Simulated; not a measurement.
CH$_{4}$AlCl: several calculations on one system

## 1. Relaxation

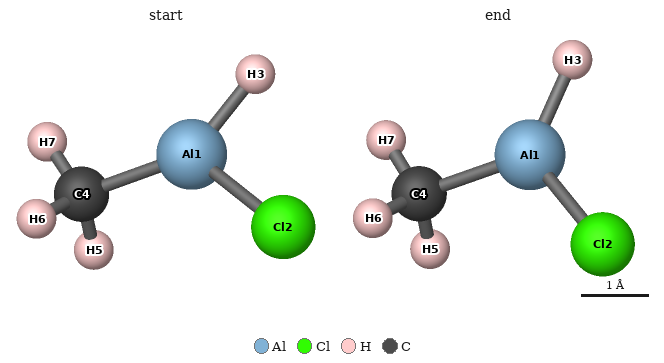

The structure of CH₄AlCl before (left) and after (right) a relaxation, at one scale.

Style: ball-and-stick. Shown at a tilt.

The run was meant to prepare an end point of a later path (reaction) calculation, from a guessed geometry; whether the relaxed structure still is that end point isn't judged here.

Level of theory: RKS PBE0-D4/def2-SVP.

The input:
```yaml
crystal:
  periodic: [false, false, false]
  atoms:
    - { symbol: Al, position_ang: [0.23483, 0.000506, -0.12494] }
    - { symbol: Cl, position_ang: [0.820095, 0.004501, 1.971726] }
    - { symbol: H, position_ang: [1.744037, -0.006545, -0.479725] }
    - { symbol: C, position_ang: [-1.542645, 0.00195, -0.884864] }
    - { symbol: H, position_ang: [-2.084745, -0.912607, -0.588868] }
    - { symbol: H, position_ang: [-2.123772, 0.858177, -0.502467] }
    - { symbol: H, position_ang: [-1.5365, 0.054018, -1.982361] }
basis:
  gaussian: { orbitals: def2-SVP }
hamiltonian:
  xc: pbe0
  dispersion: d4
relax:
  f_tol: 0.03
  max_steps: 50
```

Launched with:
```bash
dft run input.yaml --threads 1 --pin off --max-ram 2048MiB --backend cpu --events-out ev --progress --plain --runs-dir out
```

**What changed between the two?**

Over 4 geometry steps the energy falls by 44.8 kJ/mol. Largest force component: 1.4 eV/Å at the start, 0.016 eV/Å at the end. H3 moves most after the best rigid fit: 0.39 Å. Largest moves by element: H 0.39 Å, Cl 0.32 Å, Al 0.11 Å, C 0.10 Å. Among the contacts that change: Al1–Cl2 2.177 → 2.115 Å, Al1–H3 1.550 → 1.581 Å, Al1–C4 1.933 → 1.944 Å. Bond angles that change, for instance: Cl2–Al1–H3 87.6° → 115.7°, H3–Al1–C4 143.6° → 125.3°, Cl2–Al1–C4 128.7° → 119.0°.

## 2. Relaxation

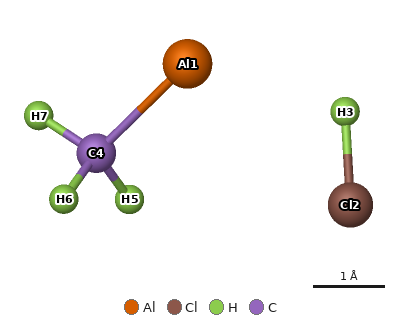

CH$_{4}$AlCl, before the relaxation. The picture is a ball-and-stick view, seen at a tilt.

The run was meant to prepare an end point of a later path (reaction) calculation, from a guessed geometry; whether the relaxed structure still is that end point isn't judged here.

These are results of RKS PBE0-D4/def2-SVP, not measurements.

Input
```yaml
crystal:
  periodic: [false, false, false]
  atoms:
    - { symbol: Al, position_ang: [0.229438, 0.022042, -1.260103] }
    - { symbol: Cl, position_ang: [1.423505, -0.018843, 1.955904] }
    - { symbol: H, position_ang: [2.074861, 0.00737, 0.789975] }
    - { symbol: C, position_ang: [-1.747631, 0.00072, -1.04874] }
    - { symbol: H, position_ang: [-2.10066, -0.910386, -0.531046] }
    - { symbol: H, position_ang: [-2.113603, 0.866361, -0.466199] }
    - { symbol: H, position_ang: [-2.25461, 0.032735, -2.031292] }
basis:
  gaussian: { orbitals: def2-SVP }
hamiltonian:
  xc: pbe0
  dispersion: d4
relax:
  f_tol: 0.03
  max_steps: 50
```

Launched with:
```bash
dft run input.yaml --threads 1 --pin off --max-ram 2048MiB --backend cpu --events-out ev --progress --plain --runs-dir out
```

**Where does the relaxation end?**

Over 17 accepted moves (22 points after the start) the energy falls by 5.27 kJ/mol. Largest force component: 0.9 eV/Å at the start, 0.0077 eV/Å at the end. The line search rejected the trial steps at points 2, 8, 10, 15, 20 of the run, counted from 0. The forces were under the threshold at step 7 (counted from 0), but the run went on from there. The atom that moves furthest after the best rigid fit is Cl2 (0.74 Å). Largest moves by element: Cl 0.74 Å, H 0.37 Å, Al 0.32 Å, C 0.11 Å. Some distances before and after: Al1–Cl2 3.431 → 3.074 Å, Cl2–H3 1.336 → 1.288 Å, Al1–C4 1.988 → 2.000 Å.

Final geometry:

```xyz
7

Al    0.2542    0.0399   -1.5765
Cl    0.9048   -0.0235    1.4274
H     2.1632   -0.0014    1.1523
C    -1.6563    0.0021   -0.9867
H    -1.8952   -0.9047   -0.3998
H    -1.9168    0.8718   -0.3545
H    -2.3426    0.0158   -1.8537
```

The end point in the same view:

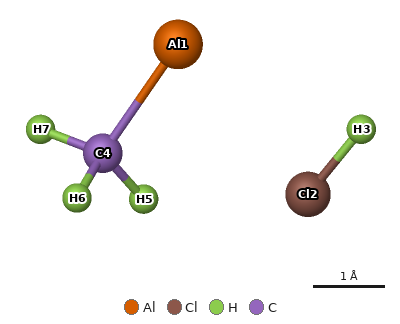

Limits of the set-up: the start holds two separate molecules, 2.8 Å apart at their closest, whose relative position is a soft coordinate.

## 3. Path

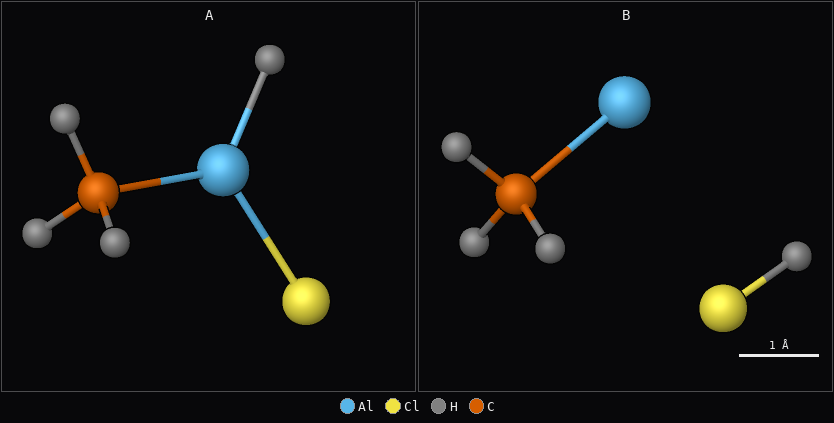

The two relaxed end points of a path for CH₄AlCl. A ball-and-stick model, seen at a tilt.

The calculation used RKS PBE0-D4/def2-SVP.

Run with 7 movable images; climbing image; force threshold 0.05 eV/Å; iteration limit 60.

Start:
```xyz
7

Al    0.3140    0.0005   -0.0433
Cl    0.5094    0.0063    2.0626
H     1.6694   -0.0085   -0.8577
C    -1.4662    0.0023   -0.8235
H    -2.0209   -0.9103   -0.5462
H    -2.0636    0.8552   -0.4599
H    -1.4309    0.0544   -1.9235
```

End:
```xyz
7

Al    0.2538    0.0469   -1.5765
Cl    0.9055   -0.0372    1.4266
H     2.1638   -0.0148    1.1512
C    -1.6566    0.0074   -0.9863
H    -1.8963   -0.9030   -0.4053
H    -1.9158    0.8731   -0.3483
H    -2.3432    0.0276   -1.8529
```

Predict the minimum-energy path and its barrier.

Answer. Forward barrier 3.05 eV, backward barrier 0.26 eV, with image 4 at the top; the reaction energy is +2.78 eV. Breaking: Al1–Cl2 (2.11 → 2.60 at the top → 3.07 Å), Al1–H3 (1.58 → 1.76 at the top → 3.33 Å). Forming: Cl2–H3 (3.14 → 1.57 at the top → 1.29 Å). The band converged in 13 iterations. The largest component of the band force went from 4.1 to 0.013 eV/Å. The climbing image converged on the top of the path. Its vibrational analysis gives one imaginary mode (792i cm⁻¹), as a transition state must have.

Energies of the converged images:

```json
{"image": "0", "path (Å)": "0.00", "E (eV)": "0.000"}
{"image": "1", "path (Å)": "0.48", "E (eV)": "0.103"}
{"image": "2", "path (Å)": "0.97", "E (eV)": "0.732"}
{"image": "3", "path (Å)": "1.45", "E (eV)": "2.168"}
{"image": "4", "path (Å)": "1.94", "E (eV)": "3.047"}
{"image": "5", "path (Å)": "2.31", "E (eV)": "2.875"}
{"image": "6", "path (Å)": "2.68", "E (eV)": "2.814"}
{"image": "7", "path (Å)": "3.04", "E (eV)": "2.798"}
{"image": "8", "path (Å)": "3.41", "E (eV)": "2.784"}
```

The geometry at the top of the path:

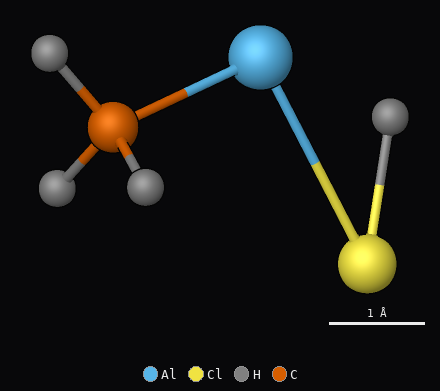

Cost: 3.3 min on 1 thread of Arm Neoverse V1, on a shared host, peak memory 0.13 GiB.
